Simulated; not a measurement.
Single-point calculation of LaCoO3 (part 1 of 5)

LaCoO3 (Pm-3m, 5 atoms in the cell), computed with DFT, PBE, plane waves, PAW, Ueff = 3.3 eV on Co d, spin-polarised.

The structure was built on a prototype by a generator; it need not be a known phase. Figures and captions count atoms from 1; the log counts them from 0 in places.

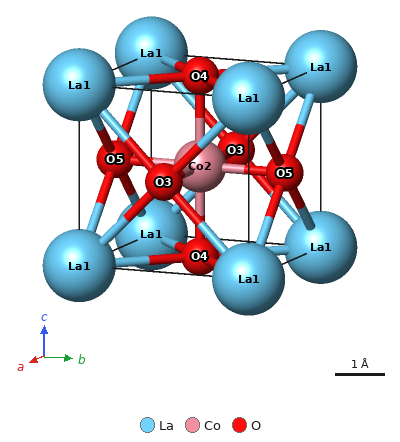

**Figure 1.** The input geometry (ball-and-stick view of the cell of the calculation, seen slightly off an axis; atoms are numbered from 1 in the order of the input). An atom can appear more than once, as a periodic image.

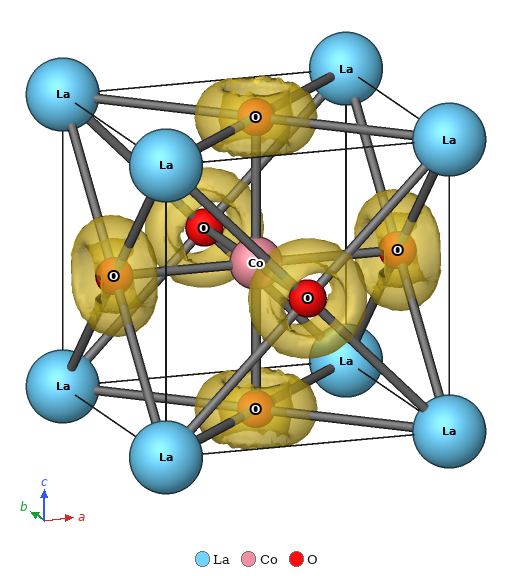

**Figure 2.** Isosurface of the ELF at 0.8 (yellow), seen slightly off an axis. Only the valence region is drawn (cores and ρ < 0.01 e/Å³ removed). Sticks mark near contacts. The outline is the cell set on symmetry axes. Along the contacts the grid gives the following. Co–O (1.91 Å): the ELF is about 0.20 at the midpoint. La–O (2.70 Å): the ELF is about 0.15 at the midpoint (a contact without a shared pair). Core electrons are frozen (PAW), so the fields are smoothed inside the atomic spheres.

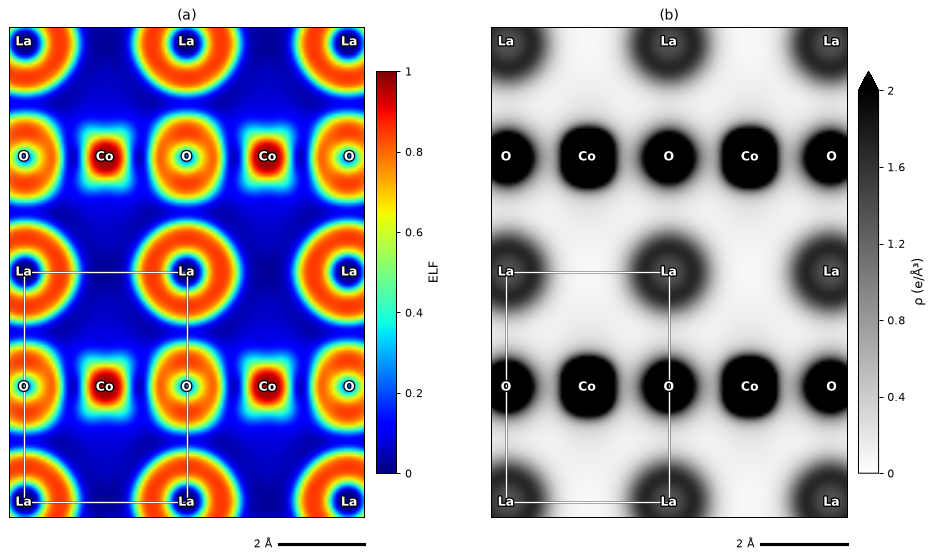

**Figure 3.** (a) electron localisation function; (b) valence charge density (pseudo) on the (110) plane of the conventional cell. The section cuts through La, Co and O sites. Co–O (1.91 Å): ρ at the midpoint is about 0.69 e/Å³; the ELF is about 0.20 at the midpoint. La–O (2.70 Å): the density is about 0.25 e/Å³ at the midpoint; the ELF is about 0.15 at the midpoint, which marks a contact without a shared pair. Away from the nuclei the density in this plane falls to 0.06 e/Å³ at its lowest. The strong features right at La and Co lie inside the PAW spheres (semicore, d or f shells) and say nothing about bonding.

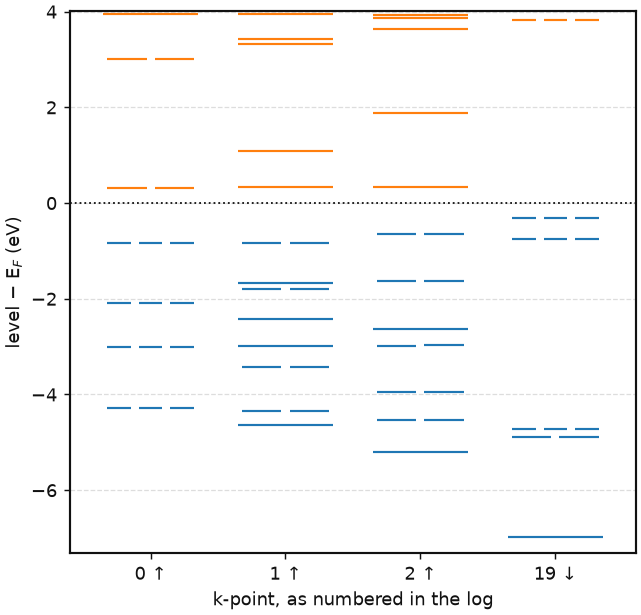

**Figure 4.** Kohn–Sham levels near the Fermi level (dotted) at the few k-points that the log prints; levels within 0.02 eV of each other stand side by side. Among these points the highest filled and lowest empty levels are 0.64 eV apart, which is the gap on the mesh.

The input that produced these results follows, with the program's output.

Input:
```yaml
crystal:
  lattice:
    - [3.820000731, 0.0, 0.0]
    - [0.0, 3.820000731, 0.0]
    - [0.0, 0.0, 3.820000731]
  atoms:
    - { symbol: La, position: [0.0, 0.0, 0.0] }
    - { symbol: Co, position: [0.5, 0.5, 0.5], spin: 4.0 }
    - { symbol: O, position: [0.0, 0.5, 0.5] }
    - { symbol: O, position: [0.5, 0.5, 0.0] }
    - { symbol: O, position: [0.5, 0.0, 0.5] }
basis:
  ecutwfc: 420
  ecutrho_ratio: 4
kpoints:
  mp_grid: { grid: [6, 6, 6] }
hamiltonian:
  xc: pbe
  hubbard: { sites: [{ species: Co, l: d, u_eff: 3.3 }] }
scf:
  occupations: { method: gaussian, width: 0.05 }
  mixing: { preconditioner: resta }
output:
  forces: true
  stress: true
  write_density: true
  write_potential: true
  elf: true
  volumetric_format: npy
magnetization:
  spin_polarized: true
```

Command:
```bash
dft run input.yaml --threads 8 --pin off --max-ram 12288MiB --backend cpu --events-out ev --progress --plain --runs-dir out
```

The program's output:
```
Warning: where an SCF of this run starts from atoms to list the orders of its open shells, Co (site 1, from 0) starts with 3.00 μB on its 3d shell, in the place of the 4.00 μB that the deck gives it: its open shells can hold no more by Hund's first rule. To start from spheres of the given moment, type scf.initial_density.shell_occupations: []
La: projections on atomic orbitals take those of the free atom [Kr 4d10] 4f0 5s2 5p6 5d1 6s2, of charge +0.00 (hamiltonian.pseudopotentials.projection_atoms); the dataset's partial waves leave at most 1.9e-5 of an orbital's norm unspanned inside its sphere
Co: projections on atomic orbitals take those of the free atom [Ne] 3s2 3p6 3d7 4s2, of charge +0.00 (hamiltonian.pseudopotentials.projection_atoms); the dataset's partial waves leave at most 1.4e-6 of an orbital's norm unspanned inside its sphere
O: projections on atomic orbitals take those of the free atom [He] 2s2 2p4, of charge +0.00 (hamiltonian.pseudopotentials.projection_atoms); the dataset's partial waves leave at most 1.9e-8 of an orbital's norm unspanned inside its sphere
Engine: dft, aarch64-unknown-linux-gnu
Pseudopotentials: kind: paw
Pseudopotential: La, paw, valence charge 11, recommended cutoff 420 eV (normal), La.paw
Pseudopotential: Co, paw, valence charge 17, recommended cutoff 420 eV (normal), Co.paw
Pseudopotential: O, paw, valence charge 6, recommended cutoff 420 eV (normal), O.paw
Functional definition: PBE
  parameter kappa = 0.804
  parameter beta = 0.06672455060314922
  exchange = pbe_x(kappa = kappa, mu = beta*pi^2/3)
  correlation = pbe_c(beta = beta)
Crystal: 5 atoms, lattice volume = 55.743 Å³
Basis set: ecut = 420 eV, 1045 PW (Γ), exchange–correlation on 54×54×54 points (8 copies of the dense FFT grid, shifted against one another)
Bands: 30, of which v1, the nominal top of the filled ones, is band 23 counted from 1 (22 counted from 0)
Symmetry: 48 space group operations
Space group: Pm-3m (ITA 221), of the structure as read, at distance tolerance 3.8e-5 Å
Magnetic group: BNS 221.92 (UNI 1594), of the structure as read, at distance tolerance 3.8e-5 Å
k-points: 20 of 216
Non-local potential: La, projectors of the file, l = 0: 3, l = 1: 2, l = 2: 2, l = 3: 3
Non-local potential: Co, projectors of the file, l = 0: 3, l = 1: 2, l = 2: 3, l = 3: 1
Non-local potential: O, projectors of the file, l = 0: 2, l = 1: 2, l = 2: 1
PAW form: soft (Blöchl's): semilocal exchange-correlation on the pseudo side does not see the compensation charge
PAW one-centre angular grid: La, 590 points (default); XC on 64 Gauss nodes
PAW one-centre angular grid: Co, 590 points (default); XC on 64 Gauss nodes
PAW one-centre angular grid: O, 110 points (default); XC on 64 Gauss nodes
Initial density: superposition of atomic densities (chi_scale 0.1, normalization cell, long waves kept (reshape's long-wave potential 0.00 eV rms))
Starting moments: Σ|m| = 4 μB on 1 of 5 sites
Initial wavefunctions: pseudopotential atomic-orbital guess
Functional: x = pbe(κ = 0.804, μ = 0.2195149727645171), c = pbe(β = 0.06672455060314922)
SCF iter   1: F=—  HF=-13079.284068 eV  |F-HF|=—  |Δ(HF+E_count)|=         —  Δρ=6.99e-2 (↑3.26e-2 ↓6.99e-2)  dr2=3.74e0  dr2_m=3.28e-1  M=2.639 μB ∫|m|=2.643 μB  β_m=0.30  ethr=3.10e-3  ⟨swp⟩=3.8  Hψ=4332  notcnv=0
preconditioner: resta → none: no Penn estimate of ε∞ (the spectrum reads as a metal's), so the residual is mixed unfiltered; type scf.mixing.eps_inf to filter at a value of your own  [metal: Δε(μ)=0.010 eV  Ē_g=9.910 eV  σ=0.050 eV  W_gap=0.12  ℏωp=29.8 eV]
SCF iter   2: F=—  HF=-13079.468971 eV  |F-HF|=—  |Δ(HF+E_count)|=   1.85e-1  Δρ=6.61e-2 (↑2.81e-2 ↓6.61e-2)  dr2=2.83e0  dr2_m=4.00e-1  M=3.240 μB ∫|m|=3.278 μB  β_m=1.00  ethr=3.10e-3  ⟨swp⟩=2.9  Hψ=2770  notcnv=0  defer=60
SCF iter   3: F=—  HF=-13079.219796 eV  |F-HF|=—  |Δ(HF+E_count)|=   2.49e-1  Δρ=3.18e-2 (↑2.94e-2 ↓3.18e-2)  dr2=1.21e-1  dr2_m=3.88e-1  M=2.750 μB ∫|m|=2.802 μB  β_m=0.30  ethr=3.10e-3  ⟨swp⟩=2.2  Hψ=2403  notcnv=0  defer=56
SCF iter   4: F=—  HF=-13079.408865 eV  |F-HF|=—  |Δ(HF+E_count)|=   1.89e-1  Δρ=2.62e-2 (↑2.62e-2 ↓2.45e-2)  dr2=3.37e-2  dr2_m=2.95e-1  M=2.654 μB ∫|m|=2.728 μB  β_m=0.30  ethr=2.62e-4  ⟨swp⟩=2.5  Hψ=2292  notcnv=0  defer=68
SCF iter   5: F=—  HF=-13079.525237 eV  |F-HF|=—  |Δ(HF+E_count)|=   1.16e-1  Δρ=1.95e-2 (↑1.95e-2 ↓1.68e-2)  dr2=4.36e-3  dr2_m=1.65e-1  M=2.637 μB ∫|m|=2.716 μB  β_m=0.30  ethr=7.33e-5  ⟨swp⟩=2.3  Hψ=2081  notcnv=0  defer=69
SCF iter   6: F=—  HF=-13079.578853 eV  |F-HF|=—  |Δ(HF+E_count)|=   5.36e-2  Δρ=2.27e-2 (↑1.91e-2 ↓2.27e-2)  dr2=1.09e-2  dr2_m=2.21e-1  M=2.468 μB ∫|m|=2.587 μB  β_m=0.30  ethr=9.49e-6  ⟨swp⟩=2.1  Hψ=2166  notcnv=0  defer=72
SCF iter   7: F=—  HF=-13079.628882 eV  |F-HF|=—  |Δ(HF+E_count)|=   5.00e-2  Δρ=2.51e-2 (↑1.99e-2 ↓2.51e-2)  dr2=2.32e-2  dr2_m=2.55e-1  M=2.306 μB ∫|m|=2.472 μB  β_m=0.30  ethr=9.49e-6  ⟨swp⟩=1.9  Hψ=1797  notcnv=0  defer=71
SCF iter   8: F=—  HF=-13079.681020 eV  |F-HF|=—  |Δ(HF+E_count)|=   5.21e-2  Δρ=3.09e-2 (↑2.00e-2 ↓3.09e-2)  dr2=1.02e-1  dr2_m=3.12e-1  M=2.124 μB ∫|m|=2.341 μB  β_m=0.30  ethr=9.49e-6  ⟨swp⟩=1.5  Hψ=1491  notcnv=0  defer=71
SCF iter   9: F=—  HF=-13079.729574 eV  |F-HF|=—  |Δ(HF+E_count)|=   4.86e-2  Δρ=2.76e-2 (↑1.48e-2 ↓2.76e-2)  dr2=1.31e-1  dr2_m=2.10e-1  M=2.083 μB ∫|m|=2.301 μB  β_m=0.30  ethr=9.49e-6  ⟨swp⟩=1.7  Hψ=1362  notcnv=0  defer=69
SCF iter  10: F=—  HF=-13079.757387 eV  |F-HF|=—  |Δ(HF+E_count)|=   2.78e-2  Δρ=2.25e-2 (↑1.02e-2 ↓2.25e-2)  dr2=1.27e-1  dr2_m=1.17e-1  M=2.083 μB ∫|m|=2.291 μB  β_m=0.30  ethr=9.49e-6  ⟨swp⟩=1.9  Hψ=1504  notcnv=0  defer=66
SCF iter  11: F=—  HF=-13079.780787 eV  |F-HF|=—  |Δ(HF+E_count)|=   2.34e-2  Δρ=2.12e-2 (↑7.41e-3 ↓2.12e-2)  dr2=1.82e-1  dr2_m=7.36e-2  M=2.074 μB ∫|m|=2.273 μB  β_m=0.30  ethr=9.49e-6  ⟨swp⟩=1.6  Hψ=1360  notcnv=0  defer=66
SCF iter  12: F=—  HF=-13079.785031 eV  |F-HF|=—  |Δ(HF+E_count)|=   4.24e-3  Δρ=1.85e-2 (↑6.53e-3 ↓1.85e-2)  dr2=1.56e-1  dr2_m=5.04e-2  M=2.046 μB ∫|m|=2.248 μB  β_m=0.30  ethr=9.49e-6  ⟨swp⟩=1.9  Hψ=1490  notcnv=0  defer=66
Mixer restart at iter 12: flushing history
spin-set hold released at iteration 12 (site moments contracting): the magnetisation degrees of freedom join the quasi-Newton model from the next iteration; the mixer history was flushed
SCF iter  13: F=—  HF=-13082.935034 eV  |F-HF|=—  |Δ(HF+E_count)|=         —  Δρ=1.47e-1 (↑1.47e-1 ↓1.15e-1)  dr2=5.21e-1  dr2_m=8.52e0  M=0.000 μB ∫|m|=0.452 μB  β_m=1.00  ethr=9.49e-6  ⟨swp⟩=3.4  Hψ=2989  notcnv=0  defer=64
Mixer restart at iter 13: flushing history
SCF iter  14: F=—  HF=-13082.603358 eV  |F-HF|=—  |Δ(HF+E_count)|=   3.32e-1  Δρ=1.51e-1 (↑1.37e-1 ↓1.51e-1)  dr2=3.41e1  dr2_m=3.00e-2  M=-0.017 μB ∫|m|=0.297 μB  β_m=0.30  ethr=1.09e-4  ⟨swp⟩=3.5  Hψ=3586  notcnv=0  defer=87
SCF iter  15: F=—  HF=-13089.179210 eV  |F-HF|=—  |Δ(HF+E_count)|=    6.58e0  Δρ=3.17e-1 (↑3.17e-1 ↓3.15e-1)  dr2=2.05e2  dr2_m=3.10e-2  M=0.089 μB ∫|m|=0.373 μB  β_m=0.15  ethr=1.09e-4  ⟨swp⟩=6.3  Hψ=5200  notcnv=0  defer=92  recentre
SCF iter  16: F=—  HF=-13080.558248 eV  |F-HF|=—  |Δ(HF+E_count)|=    8.62e0  Δρ=2.60e-2 (↑1.57e-2 ↓2.60e-2)  dr2=1.00e0  dr2_m=3.51e-2  M=0.025 μB ∫|m|=0.214 μB  β_m=0.15  ethr=1.09e-4  ⟨swp⟩=5.2  Hψ=4710  notcnv=0  defer=57
SCF iter  17: F=—  HF=-13080.403468 eV  |F-HF|=—  |Δ(HF+E_count)|=   1.55e-1  Δρ=1.75e-2 (↑1.33e-2 ↓1.75e-2)  dr2=4.67e-1  dr2_m=4.40e-2  M=0.001 μB ∫|m|=0.182 μB  β_m=0.58  ethr=1.09e-4  ⟨swp⟩=3.0  Hψ=2643  notcnv=0  defer=100
SCF iter  18: F=—  HF=-13080.275163 eV  |F-HF|=—  |Δ(HF+E_count)|=   1.28e-1  Δρ=1.12e-2 (↑1.12e-2 ↓4.57e-3)  dr2=9.29e-2  dr2_m=1.15e-2  M=0.000 μB ∫|m|=0.107 μB  β_m=0.73  ethr=1.09e-4  ⟨swp⟩=3.6  Hψ=2595  notcnv=0  defer=94
SCF iter  19: F=—  HF=-13080.274439 eV  |F-HF|=—  |Δ(HF+E_count)|=   7.24e-4  Δρ=6.25e-3 (↑6.25e-3 ↓3.98e-3)  dr2=5.00e-2  dr2_m=8.88e-4  M=0.000 μB ∫|m|=0.046 μB  β_m=0.87  ethr=1.09e-4  ⟨swp⟩=4.2  Hψ=2603  notcnv=0  defer=93
SCF iter  20: F=—  HF=-13080.269079 eV  |F-HF|=—  |Δ(HF+E_count)|=   5.36e-3  Δρ=2.14e-3 (↑1.92e-3 ↓2.14e-3)  dr2=1.25e-2  dr2_m=3.54e-5  M=0.000 μB ∫|m|=0.016 μB  β_m=0.93  ethr=1.09e-4  ⟨swp⟩=2.2  Hψ=1627  notcnv=0  defer=94
SCF iter  21: F=—  HF=-13080.269195 eV  |F-HF|=—  |Δ(HF+E_count)|=   1.16e-4  Δρ=2.24e-3 (↑2.06e-3 ↓2.24e-3)  dr2=1.28e-2  dr2_m=4.88e-5  M=0.000 μB ∫|m|=0.002 μB  β_m=0.97  ethr=2.71e-5  ⟨swp⟩=1.1  Hψ=1244  notcnv=0  defer=95
SCF iter  22: F=—  HF=-13080.267522 eV  |F-HF|=—  |Δ(HF+E_count)|=   1.67e-3  Δρ=1.68e-3 (↑1.60e-3 ↓1.68e-3)  dr2=6.95e-3  dr2_m=1.88e-5  M=0.000 μB ∫|m|=0.001 μB  β_m=0.98  ethr=2.71e-5  ⟨swp⟩=2.4  Hψ=1313  notcnv=0  defer=94
SCF iter  23: F=—  HF=-13080.265775 eV  |F-HF|=—  |Δ(HF+E_count)|=   1.75e-3  Δρ=2.25e-4 (↑1.98e-4 ↓2.25e-4)  dr2=8.66e-5  dr2_m=1.81e-6  M=0.000 μB ∫|m|=0.001 μB  β_m=0.92  ethr=1.51e-5  ⟨swp⟩=2.8  Hψ=2229  notcnv=0  defer=95
SCF iter  24: F=—  HF=-13080.265757 eV  |F-HF|=—  |Δ(HF+E_count)|=   1.77e-5  Δρ=7.37e-5 (↑6.15e-5 ↓7.37e-5)  dr2=6.52e-6  dr2_m=1.80e-7  M=0.000 μB ∫|m|=0.000 μB  β_m=0.81  ethr=1.88e-7  ⟨swp⟩=2.4  Hψ=2045  notcnv=0  defer=96
SCF iter  25: F=—  HF=-13080.265757 eV  |F-HF|=—  |Δ(HF+E_count)|=   5.70e-7  Δρ=3.44e-5 (↑3.44e-5 ↓3.34e-5)  dr2=2.02e-6  dr2_m=2.61e-8  M=0.000 μB ∫|m|=0.000 μB  β_m=0.66  ethr=1.42e-8  ⟨swp⟩=2.0  Hψ=1867  notcnv=0  defer=96
SCF iter  26: F=—  HF=-13080.265756 eV  |F-HF|=—  |Δ(HF+E_count)|=   3.26e-7  Δρ=1.09e-5 (↑1.09e-5 ↓1.01e-5)  dr2=1.80e-7  dr2_m=3.21e-9  M=0.000 μB ∫|m|=0.000 μB  β_m=0.73  ethr=4.39e-9  ⟨swp⟩=2.0  Hψ=1601  notcnv=0  defer=96
iter 27 did not close the SCF: its close was put off for a magnetic moment that had not settled (scf_convergence_deferred on its scf_iter line)
SCF iter  27: F=-13080.265756 eV  HF=-13080.265756 eV  |F-HF|=5.51e-9  |Δ(HF+E_count)|=   2.66e-8  Δρ=2.62e-6 (↑1.54e-6 ↓2.62e-6)  dr2=6.38e-9  dr2_m=3.07e-10  M=0.000 μB ∫|m|=0.000 μB  β_m=0.67  ethr=2.17e-10  ⟨swp⟩=14.9  Hψ=8440  notcnv=0
SCF iter  28: F=-13080.265756 eV  HF=-13080.265756 eV  |F-HF|=3.64e-12  |Δ(HF+E_count)|=  8.08e-10  Δρ=4.07e-7 (↑1.70e-7 ↓4.07e-7)  dr2=4.39e-11  dr2_m=3.00e-11  M=0.000 μB ∫|m|=0.000 μB  ethr=1.39e-11  ⟨swp⟩=5.0  Hψ=5996  notcnv=0
SCF 1 converged in 28 iterations: F = -13080.265756 eV  dr2 = 4.39e-11
  greatest PAW one-centre occupation: 1.000 electrons in one spin orbital (limit 2), on the Co atom at site 1 (counted from 0), in its partial waves of l = 0
Symmetry: 8 space group operations
k-points: 44 of 216
Initial density: read from a saved state, or passed on in memory by an earlier SCF of this step, an earlier step, the calling program or the single point that the run made first
Starting moments: Σ|m| = 4 μB on 1 of 5 sites; this step starts from the density that it was given
Initial wavefunctions: those read from a saved state, or passed on in memory by an earlier step or the calling program
iter 1 solved again at ethr=1.00e-12 eV; its pass at ethr=2.17e-6 eV (dr2=4.39e-11 eV) is discarded
```

The run behind this (5 atoms in its input) took 43 s (wall time) on 8 threads of Arm Neoverse V2, with a peak memory of 0.95 GiB. The host was shared, and the program was a development build.
